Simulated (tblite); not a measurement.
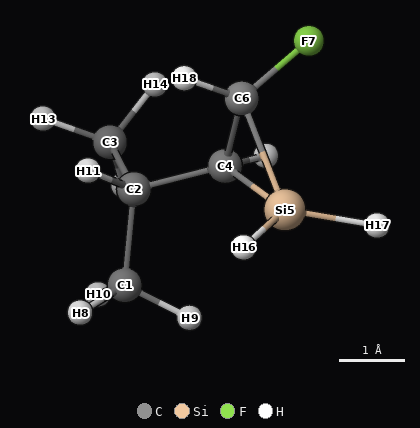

The structure as given in the input (ball-and-stick view, seen at a tilt; atoms are numbered from 1 in the order of the input).

## Run report: C₅H₁₁FSi, geometry relaxation (part 1 of 2)

The run: geometry relaxation of C₅H₁₁FSi. Method and program: GFN2-xTB geometry optimisation, gas phase (tblite 0.8.0).

## The program's output
```
step      E/eV     max force
  0    -617.56933    2.524
  1    -617.80682    1.161
  2    -617.91205    0.835
  3    -618.03825    0.869
  4    -618.09928    0.572
  5    -618.13891    0.427
  6    -618.15665    0.277
  7    -618.17150    0.240
  8    -618.18457    0.254
  9    -618.19804    0.233
 10    -618.20999    0.239
 11    -618.21894    0.190
 12    -618.22444    0.167
 13    -618.22839    0.161
 14    -618.23202    0.159
 15    -618.23551    0.146
 16    -618.23896    0.138
 17    -618.24226    0.131
 18    -618.24532    0.136
 19    -618.24855    0.146
 20    -618.25286    0.195
 21    -618.25926    0.286
 22    -618.26799    0.342
 23    -618.27757    0.276
 24    -618.28581    0.218
 25    -618.29118    0.184
 26    -618.29581    0.203
 27    -618.30020    0.223
 28    -618.30412    0.194
 29    -618.30722    0.136
 30    -618.30999    0.129
 31    -618.31271    0.156
 32    -618.31762    0.212
 33    -618.32178    0.178
 34    -618.32469    0.110
 35    -618.32680    0.109
 36    -618.32916    0.118
 37    -618.33172    0.145
 38    -618.33395    0.179
 39    -618.33627    0.139
 40    -618.33846    0.116
 41    -618.34092    0.139
 42    -618.34431    0.178
 43    -618.34843    0.230
 44    -618.35308    0.198
 45    -618.35848    0.205
 46    -618.36466    0.221
 47    -618.36995    0.220
 48    -618.36753    0.352
 49    -618.37824    0.192
 50    -618.38107    0.153
 51    -618.38564    0.183
 52    -618.38925    0.164
 53    -618.39366    0.174
 54    -618.39687    0.170
 55    -618.39800    0.221
 56    -618.40119    0.128
 57    -618.40387    0.113
 58    -618.41205    0.115
 59    -618.41506    0.183
 60    -618.41913    0.184
 61    -618.42255    0.160
 62    -618.42527    0.118
 63    -618.42703    0.136
 64    -618.42926    0.079
 65    -618.43143    0.083
 66    -618.43251    0.072
 67    -618.43429    0.082
 68    -618.43595    0.069
 69    -618.43719    0.060
 70    -618.43784    0.079
 71    -618.43837    0.060
 72    -618.43917    0.070
 73    -618.44043    0.083
 74    -618.44168    0.087
 75    -618.44265    0.059
 76    -618.44323    0.052
 77    -618.44371    0.052
 78    -618.44426    0.060
 79    -618.44491    0.060
 80    -618.44551    0.050
 81    -618.44594    0.052
 82    -618.44626    0.046
 83    -618.44661    0.054
 84    -618.44702    0.061
 85    -618.44743    0.050
 86    -618.44775    0.033
 87    -618.44799    0.037
 88    -618.44816    0.039
 89    -618.44828    0.028
 90    -618.44835    0.023
 91    -618.44839    0.015
 92    -618.44843    0.014
 93    -618.44848    0.021
 94    -618.44853    0.023
 95    -618.44859    0.022
 96    -618.44865    0.016
 97    -618.44872    0.021
 98    -618.44879    0.022
 99    -618.44887    0.022
100    -618.44896    0.026
101    -618.44905    0.028
102    -618.44917    0.038
103    -618.44933    0.040
104    -618.44951    0.031
105    -618.44964    0.023
106    -618.44973    0.022
107    -618.44982    0.022
108    -618.44993    0.029
109    -618.45005    0.022
110    -618.45014    0.020
111    -618.45020    0.019
112    -618.45027    0.022
113    -618.45036    0.027
114    -618.45047    0.022
115    -618.45055    0.023
116    -618.45061    0.022
117    -618.45066    0.024
118    -618.45071    0.020
119    -618.45074    0.012
120    -618.45077    0.011
121    -618.45078    0.012
122    -618.45079    0.012
123    -618.45080    0.008
```

## Trajectory as extended XYZ (Å, eV, eV/Å), 27 of the 124 frames kept, from step=0 to step=123
```
18
Properties=species:S:1:pos:R:3:forces:R:3 step=0 energy=-617.56933
C     1.4494   -1.0898   -0.3564    0.3410  -0.9710   0.2860
C     0.7318    0.2227   -0.1199    0.9190   0.3830   0.1940
C     1.3904    0.9009    1.0858   -1.1770   1.3700   0.0970
C    -0.6922   -0.0043    0.2375    0.2090   0.0920   2.2500
Si   -1.8783   -0.8570   -0.8458   -1.4440  -1.4600  -1.4670
C    -1.7204    0.9415   -0.3044   -0.7120  -0.2130  -0.8510
F    -2.7794    1.2985    0.5097    0.6740   0.8350   0.0050
H     1.8268   -1.1146   -1.3796   -0.1270  -0.5160   0.2210
H     0.7897   -1.9594   -0.1026    0.5760   0.6680  -0.5990
H     2.2974   -1.1484    0.3460   -0.1180  -0.2260  -0.6160
H     0.8630    0.8568   -1.0213   -0.4350  -0.1970   0.4320
H     1.8133    0.1312    1.7200    0.1230   0.4320   0.2650
H     2.1133    1.6646    0.7599   -0.0900  -0.4930   0.4360
H     0.5395    1.4197    1.6219    1.2970  -0.2290  -0.2000
H    -0.8442   -0.2152    1.3444    0.2810   0.1890  -1.2330
H    -1.6896   -1.0010   -2.2810    0.1550  -0.1810   0.1250
H    -2.8756   -1.6871   -0.1678    0.1690   0.2140  -0.1900
H    -1.3437    1.6473   -1.0579   -0.6410   0.3030   0.8450
18
Properties=species:S:1:pos:R:3:forces:R:3 step=5 energy=-618.13891
C     1.4801   -1.1007   -0.3507    0.0270  -0.1580  -0.0540
C     0.7447    0.2177   -0.0866   -0.0730  -0.0070  -0.0420
C     1.3725    0.9472    1.0964    0.0090   0.0800   0.1460
C    -0.7169   -0.0309    0.2372   -0.0430  -0.2000   0.0160
Si   -1.9378   -0.9157   -0.9112    0.0080   0.0290  -0.0080
C    -1.7888    0.8770   -0.3588    0.1350   0.3020   0.2700
F    -2.6994    1.4146    0.5167   -0.0840   0.0230   0.2770
H     1.8203   -1.1877   -1.3756    0.0390   0.0720  -0.1230
H     0.8177   -1.9391   -0.1609   -0.0180  -0.1210   0.0760
H     2.3418   -1.1965    0.3018    0.0930  -0.0610  -0.0610
H     0.8065    0.8399   -0.9794   -0.0350   0.1090  -0.0880
H     1.8185    0.2181    1.7580    0.0960  -0.0620   0.2950
H     2.1401    1.6510    0.8020    0.1020   0.0810  -0.1110
H     0.6094    1.4725    1.6577   -0.0130   0.2800   0.0240
H    -0.8344   -0.2112    1.3067   -0.1940  -0.0850  -0.1780
H    -1.6569   -1.0457   -2.3230    0.0590  -0.2070  -0.0500
H    -2.9026   -1.6975   -0.1754   -0.1410  -0.1130  -0.1090
H    -1.4236    1.6931   -0.9667    0.0310   0.0390  -0.2780
18
Properties=species:S:1:pos:R:3:forces:R:3 step=9 energy=-618.19804
C     1.4878   -1.1158   -0.3594   -0.0410   0.1330   0.0160
C     0.7458    0.2125   -0.0779    0.0440  -0.0060   0.0920
C     1.3781    0.9600    1.1176    0.0150  -0.0630  -0.1030
C    -0.7234   -0.0502    0.2252    0.0440   0.1790  -0.0140
Si   -1.9571   -0.9068   -0.9238   -0.0750   0.2120   0.0260
C    -1.7836    0.9008   -0.3329   -0.0590  -0.1040  -0.1160
F    -2.6845    1.4399    0.5653    0.2180  -0.0820  -0.0160
H     1.8223   -1.1890   -1.3927   -0.0830   0.0610   0.0420
H     0.8247   -1.9571   -0.1595    0.0860   0.0240   0.0020
H     2.3644   -1.2173    0.2776   -0.0280   0.0130  -0.0580
H     0.7891    0.8484   -0.9744    0.0750  -0.0890   0.1770
H     1.8257    0.2420    1.8094   -0.1290   0.1540  -0.0390
H     2.1558    1.6524    0.7938   -0.0370  -0.1270  -0.0110
H     0.6266    1.5325    1.6637    0.0810  -0.0150  -0.1440
H    -0.8715   -0.2353    1.2831   -0.0720  -0.1400   0.0760
H    -1.6402   -1.0955   -2.3326   -0.0220  -0.0720   0.1660
H    -2.9300   -1.7170   -0.2064    0.0340   0.0420  -0.1940
H    -1.4385    1.7019   -0.9878   -0.0510  -0.1220   0.0970
18
Properties=species:S:1:pos:R:3:forces:R:3 step=14 energy=-618.23202
C     1.4881   -1.1092   -0.3588    0.0320  -0.0760   0.0120
C     0.7433    0.2052   -0.0573    0.0750   0.0080  -0.0050
C     1.3822    0.9646    1.1164   -0.0180   0.0530   0.0450
C    -0.7270   -0.0503    0.2254    0.0080  -0.0610   0.0560
Si   -1.9764   -0.8775   -0.9287    0.0130  -0.1570  -0.0190
C    -1.7853    0.9039   -0.3264    0.0490  -0.0060   0.0600
F    -2.6392    1.4462    0.6021   -0.0760   0.0640   0.0600
H     1.7999   -1.1706   -1.3989   -0.0620   0.0570  -0.0010
H     0.8444   -1.9629   -0.1574   -0.0060   0.0010   0.0240
H     2.3794   -1.2214    0.2537    0.0060   0.0910   0.0050
H     0.7991    0.8436   -0.9430   -0.0030   0.0350  -0.0520
H     1.8054    0.2767    1.8446   -0.0520  -0.0410   0.0110
H     2.1743    1.6288    0.7766    0.0390  -0.0920  -0.0400
H     0.6442    1.5748    1.6329   -0.0380   0.0420  -0.0850
H    -0.9073   -0.2763    1.2739    0.0400   0.0120   0.0200
H    -1.6331   -1.1422   -2.3078    0.0240   0.0200  -0.0810
H    -2.9478   -1.7213   -0.2691   -0.0900  -0.0130  -0.0100
H    -1.4529    1.6943   -0.9899    0.0590   0.0630   0.0010
18
Properties=species:S:1:pos:R:3:forces:R:3 step=19 energy=-618.24855
C     1.4923   -1.1079   -0.3538   -0.0180   0.0660  -0.0300
C     0.7465    0.2016   -0.0498   -0.1390  -0.0110  -0.0440
C     1.3796    0.9695    1.1156   -0.0140  -0.0470  -0.0390
C    -0.7248   -0.0652    0.2360   -0.0470  -0.0190  -0.0330
Si   -1.9721   -0.8941   -0.9286    0.0060   0.0950   0.0220
C    -1.7787    0.8973   -0.3098   -0.0260  -0.0090  -0.0010
F    -2.6235    1.4592    0.6249    0.0050  -0.0910  -0.0540
H     1.7651   -1.1441   -1.4038    0.0680  -0.0940  -0.0250
H     0.8572   -1.9660   -0.1434    0.0590   0.0060   0.0580
H     2.3960   -1.1904    0.2433    0.0300  -0.0220  -0.0510
H     0.8051    0.8444   -0.9346   -0.0800  -0.0190  -0.0220
H     1.7638    0.2849    1.8678   -0.0830   0.0030   0.0650
H     2.2041    1.5806    0.7567    0.0390   0.0060   0.0620
H     0.6396    1.6165    1.5797    0.0610   0.0830  -0.0070
H    -0.9046   -0.2965    1.2842    0.0660   0.0190  -0.0010
H    -1.6225   -1.1543   -2.3153   -0.0010   0.0640   0.0680
H    -2.9907   -1.7249   -0.3119    0.0350   0.0520  -0.0210
H    -1.4410    1.6957   -0.9689    0.0390  -0.0800   0.0530
18
Properties=species:S:1:pos:R:3:forces:R:3 step=24 energy=-618.28581
C     1.5010   -1.0890   -0.3652    0.0920  -0.0790   0.0120
C     0.7198    0.1966   -0.0600    0.1530  -0.0230   0.0390
C     1.3585    0.9689    1.1012    0.0150   0.0840  -0.0260
C    -0.7321   -0.1008    0.2603    0.0220  -0.0920   0.0590
Si   -1.9783   -0.8962   -0.9272   -0.0220  -0.0280  -0.0200
C    -1.7756    0.8703   -0.2752    0.0570   0.0610   0.0130
F    -2.6212    1.4331    0.6469   -0.1340  -0.0100   0.0780
H     1.7353   -1.1567   -1.4245   -0.0670  -0.0950   0.0100
H     0.9246   -1.9652   -0.0736    0.0100   0.0220  -0.0550
H     2.4387   -1.1221    0.1822    0.0590   0.0660  -0.0030
H     0.7463    0.8386   -0.9473    0.0030   0.0030   0.0160
H     1.6026    0.3076    1.9362   -0.1330   0.0790  -0.1380
H     2.2737    1.4550    0.7672    0.0430  -0.0660   0.0400
H     0.6832    1.7481    1.4539    0.0160  -0.0590   0.0020
H    -0.8510   -0.3221    1.3157   -0.1350  -0.0860   0.0470
H    -1.5944   -1.1227   -2.3077    0.0300   0.0390  -0.0020
H    -3.0630   -1.6988   -0.3979    0.0490   0.0200   0.0600
H    -1.3769    1.6617   -0.8967   -0.0560   0.1640  -0.1330
18
Properties=species:S:1:pos:R:3:forces:R:3 step=28 energy=-618.30412
C     1.5208   -1.0890   -0.3680   -0.0550   0.0490   0.0150
C     0.7227    0.1877   -0.0585   -0.0940   0.0070  -0.0300
C     1.3538    0.9816    1.0876   -0.0060  -0.1100  -0.0380
C    -0.7309   -0.1243    0.2771   -0.0040   0.1420  -0.0500
Si   -1.9839   -0.8878   -0.9277    0.0830   0.0590   0.0060
C    -1.7646    0.8726   -0.2562   -0.0120   0.0000   0.0150
F    -2.6340    1.4132    0.6665    0.0730  -0.0340  -0.0820
H     1.7102   -1.1849   -1.4335   -0.0010   0.0000  -0.0030
H     0.9606   -1.9639   -0.0514    0.0360  -0.0560   0.0730
H     2.4748   -1.0839    0.1504    0.0450  -0.0080  -0.0240
H     0.7223    0.8317   -0.9449    0.0400  -0.0520  -0.0320
H     1.5053    0.3366    1.9465    0.0370  -0.0750   0.1110
H     2.3142    1.3888    0.7826    0.0320   0.0140   0.0150
H     0.7098    1.7994    1.3959   -0.0480   0.0810  -0.0720
H    -0.8615   -0.3566    1.3330   -0.0390  -0.0110  -0.0980
H    -1.5743   -1.1046   -2.3010    0.0270   0.0260  -0.0360
H    -3.0834   -1.6833   -0.4263    0.0150  -0.0090   0.0840
H    -1.3705    1.6730   -0.8839   -0.1260  -0.0240   0.1450
18
Properties=species:S:1:pos:R:3:forces:R:3 step=33 energy=-618.32178
C     1.5286   -1.0890   -0.3659    0.0240  -0.0680  -0.0030
C     0.7161    0.1813   -0.0666    0.1160  -0.0180   0.0150
C     1.3463    0.9749    1.0793   -0.0070   0.0440   0.0120
C    -0.7322   -0.1191    0.2756    0.0170  -0.0810  -0.0310
Si   -1.9706   -0.8790   -0.9353   -0.0820  -0.0090  -0.0710
C    -1.7676    0.8727   -0.2406   -0.1030   0.0150  -0.0590
F    -2.6518    1.3847    0.6751   -0.0790  -0.0220   0.1580
H     1.6843   -1.2192   -1.4344   -0.0690   0.0190   0.0010
H     1.0141   -1.9739    0.0005    0.0080   0.0130   0.0820
H     2.5095   -1.0459    0.1044   -0.0540   0.0200  -0.0120
H     0.7132    0.8091   -0.9649    0.0660   0.0160   0.0300
H     1.4181    0.3522    1.9703   -0.0140   0.0430  -0.0220
H     2.3448    1.3203    0.8173   -0.0100  -0.0380  -0.0260
H     0.7384    1.8478    1.3111   -0.0030  -0.0320   0.0210
H    -0.8800   -0.3854    1.3181    0.0600   0.0380   0.0270
H    -1.5461   -1.0644   -2.3069   -0.0010  -0.0080  -0.0550
H    -3.0746   -1.6592   -0.4120    0.0640  -0.0030   0.0080
H    -1.3992    1.6985   -0.8367    0.0650   0.0700  -0.0770
18
Properties=species:S:1:pos:R:3:forces:R:3 step=38 energy=-618.33395
C     1.5335   -1.1000   -0.3606   -0.0260   0.0290   0.0430
C     0.7217    0.1716   -0.0679   -0.0880   0.0380  -0.0240
C     1.3412    0.9752    1.0747    0.0080   0.0030   0.0430
C    -0.7356   -0.1230    0.2575   -0.0140   0.0200  -0.0140
Si   -1.9785   -0.8596   -0.9647    0.0430   0.0050   0.0050
C    -1.7883    0.8797   -0.2357    0.1540  -0.0050   0.0910
F    -2.6669    1.3473    0.7181    0.0750  -0.0430  -0.0860
H     1.6355   -1.2443   -1.4348   -0.0560  -0.1050   0.0870
H     1.0585   -1.9798    0.0697    0.0060   0.0590  -0.0120
H     2.5312   -1.0144    0.0644    0.0030  -0.0190  -0.0510
H     0.7374    0.7962   -0.9661    0.0290   0.0490  -0.0400
H     1.3501    0.3818    1.9888    0.0140   0.0480  -0.0310
H     2.3660    1.2587    0.8338   -0.0840   0.0170   0.0280
H     0.7588    1.8789    1.2520    0.0630  -0.0480   0.0230
H    -0.8756   -0.3957    1.3020    0.0110   0.0160  -0.0630
H    -1.5278   -1.0423   -2.3313   -0.0710   0.0070  -0.0030
H    -3.0525   -1.6507   -0.4019    0.0020  -0.0400  -0.0510
H    -1.4173    1.7268   -0.8096   -0.0700  -0.0320   0.0550
18
Properties=species:S:1:pos:R:3:forces:R:3 step=43 energy=-618.34843
C     1.5305   -1.1022   -0.3436    0.0280  -0.0530  -0.0520
C     0.7245    0.1771   -0.0801    0.1150   0.0000   0.0270
C     1.3312    0.9758    1.0737    0.0400   0.0460   0.0200
C    -0.7273   -0.1252    0.2304    0.0550   0.0530   0.0070
Si   -1.9782   -0.8374   -0.9971    0.0690  -0.0270   0.0590
C    -1.7764    0.8822   -0.2184   -0.1870   0.0060  -0.1330
F    -2.6673    1.2881    0.7480    0.0040   0.0300   0.0560
H     1.5554   -1.3254   -1.4072   -0.0240  -0.0200  -0.0190
H     1.0983   -1.9647    0.1577   -0.0300   0.0810   0.1240
H     2.5563   -0.9865    0.0017   -0.0330  -0.0070  -0.0510
H     0.7733    0.8028   -0.9804   -0.0380  -0.0370   0.0360
H     1.2823    0.4160    2.0071    0.0270  -0.0310  -0.0740
H     2.3727    1.2069    0.8583   -0.0070   0.0490   0.0550
H     0.7907    1.9094    1.2123   -0.0080   0.0060   0.0020
H    -0.8624   -0.4020    1.2709   -0.0050  -0.1020   0.0390
H    -1.5420   -1.0101   -2.3678   -0.0570   0.0240  -0.0180
H    -3.0156   -1.6583   -0.4083   -0.0210  -0.0220  -0.0760
H    -1.4546    1.7599   -0.7688    0.0730   0.0050  -0.0020
18
Properties=species:S:1:pos:R:3:forces:R:3 step=47 energy=-618.36995
C     1.5237   -1.1111   -0.3257   -0.0130  -0.0250   0.0400
C     0.7517    0.1921   -0.0921   -0.1670  -0.0330   0.0140
C     1.3271    0.9902    1.0779    0.0800  -0.0020  -0.0420
C    -0.7023   -0.1188    0.1970   -0.1420   0.0670   0.0420
Si   -1.9533   -0.8286   -1.0256   -0.0160  -0.0210  -0.0660
C    -1.7900    0.8795   -0.2188    0.1100   0.0340   0.1870
F    -2.6524    1.2187    0.8031   -0.0330   0.0540  -0.0650
H     1.4178   -1.4511   -1.3578    0.0020   0.0790   0.1430
H     1.1387   -1.9019    0.3225    0.1440   0.1520  -0.0140
H     2.5794   -0.9560   -0.1093   -0.0260  -0.1190  -0.0860
H     0.8214    0.8153   -0.9923   -0.0170  -0.0700   0.0120
H     1.2073    0.4482    2.0174    0.0490   0.0390  -0.1190
H     2.3848    1.1630    0.9004    0.0830   0.0970   0.1180
H     0.8282    1.9556    1.1681    0.0090  -0.1210   0.0070
H    -0.8324   -0.4372    1.2319   -0.0120  -0.0170  -0.1000
H    -1.6026   -0.9629   -2.4239    0.0180   0.0520  -0.0400
H    -2.9770   -1.6875   -0.4721   -0.0480  -0.0350  -0.0020
H    -1.4790    1.7988   -0.7123   -0.0190  -0.1310  -0.0300
18
Properties=species:S:1:pos:R:3:forces:R:3 step=52 energy=-618.38925
C     1.5184   -1.1104   -0.3124    0.0690  -0.0730  -0.0150
C     0.7526    0.1969   -0.0946    0.1060  -0.0080   0.0100
C     1.3404    0.9939    1.0716    0.0110   0.0390   0.0710
C    -0.7039   -0.1121    0.1886    0.0670  -0.0530  -0.0090
Si   -1.9508   -0.8227   -1.0425   -0.0390   0.0900   0.0170
C    -1.7892    0.8807   -0.2009   -0.1250  -0.0300  -0.1020
F    -2.6612    1.2126    0.8140    0.0260   0.0550  -0.0330
H     1.3663   -1.4888   -1.3248   -0.0570   0.0310   0.1430
H     1.1685   -1.8643    0.3928    0.0910   0.0380  -0.0370
H     2.5886   -0.9686   -0.1620   -0.0790   0.0130  -0.0350
H     0.8318    0.8076   -1.0005   -0.0400  -0.0150  -0.0190
H     1.2057    0.4498    2.0059    0.0550  -0.0030  -0.0380
H     2.4064    1.1818    0.9329   -0.1220  -0.0210  -0.0430
H     0.8320    1.9521    1.1652    0.0100  -0.0270   0.0010
H    -0.8352   -0.4598    1.2081   -0.0060  -0.0510   0.0860
H    -1.6245   -0.9328   -2.4507    0.0270   0.0670   0.0100
H    -2.9615   -1.7043   -0.4923    0.0050   0.0110  -0.0190
H    -1.4931    1.7947   -0.7100    0.0010  -0.0640   0.0110
18
Properties=species:S:1:pos:R:3:forces:R:3 step=57 energy=-618.40387
C     1.5210   -1.1129   -0.2909   -0.0270   0.0600   0.0150
C     0.7664    0.2018   -0.0966   -0.1030  -0.0320   0.0340
C     1.3452    1.0016    1.0728   -0.0630  -0.0110  -0.0200
C    -0.6949   -0.1215    0.1774   -0.0720   0.0340   0.0150
Si   -1.9551   -0.8041   -1.0654    0.0540  -0.0830   0.0170
C    -1.8000    0.8691   -0.1946    0.0760   0.0540   0.0500
F    -2.6598    1.2083    0.8261    0.0040  -0.0010   0.0190
H     1.2687   -1.5443   -1.2542   -0.0040  -0.0810  -0.0490
H     1.2313   -1.8146    0.4859    0.0620  -0.0550   0.0470
H     2.5955   -0.9666   -0.2415    0.0510   0.0380  -0.0390
H     0.8441    0.8005   -1.0132   -0.0080  -0.0370   0.0650
H     1.2009    0.4519    2.0013    0.0240   0.0300   0.0070
H     2.4114    1.1846    0.9487   -0.0490  -0.0100  -0.0820
H     0.8381    1.9602    1.1547   -0.0030  -0.0060   0.0480
H    -0.8252   -0.4939    1.1931    0.0020   0.0020  -0.0580
H    -1.6500   -0.8737   -2.4802    0.0420   0.0650  -0.0130
H    -2.9414   -1.7224   -0.5365   -0.0280  -0.0110   0.0060
H    -1.5052    1.7822   -0.6987    0.0440   0.0460  -0.0620
18
Properties=species:S:1:pos:R:3:forces:R:3 step=62 energy=-618.42527
C     1.5255   -1.1141   -0.2638    0.0010  -0.0500   0.0170
C     0.7503    0.1886   -0.0813    0.0170  -0.0470  -0.0390
C     1.3291    1.0080    1.0703    0.0520  -0.0280   0.0150
C    -0.7054   -0.1410    0.1806   -0.0100   0.0150   0.0100
Si   -1.9512   -0.7992   -1.0831   -0.0460   0.0620  -0.0330
C    -1.7951    0.8654   -0.1794   -0.0250  -0.0070  -0.0400
F    -2.6498    1.2270    0.8392    0.0670  -0.0130  -0.0540
H     1.1628   -1.6305   -1.1475    0.0030  -0.0810  -0.0570
H     1.3776   -1.7635    0.5951   -0.0090  -0.0140   0.0500
H     2.5924   -0.9436   -0.3741    0.0260   0.1010  -0.0330
H     0.8265    0.7700   -1.0051   -0.0040   0.0450  -0.0410
H     1.2039    0.4686    2.0071    0.0120   0.0290   0.0210
H     2.3920    1.1786    0.9138    0.0140   0.0280  -0.0040
H     0.8382    1.9742    1.1574   -0.0660  -0.0390  -0.0140
H    -0.8304   -0.5525    1.1779   -0.0790   0.0370   0.0670
H    -1.6436   -0.7536   -2.5013    0.0290  -0.0130   0.0300
H    -2.9442   -1.7407   -0.6070    0.0150   0.0130  -0.0090
H    -1.4872    1.7646   -0.7105    0.0040  -0.0380   0.1120
```

The GFN2-xTB geometry optimisation behind this (18 atoms in its input) took 0.85 s of wall time on one thread of Arm Neoverse V1, with a peak memory of 0.18 GiB. The host was shared with other jobs, which can slow a run.
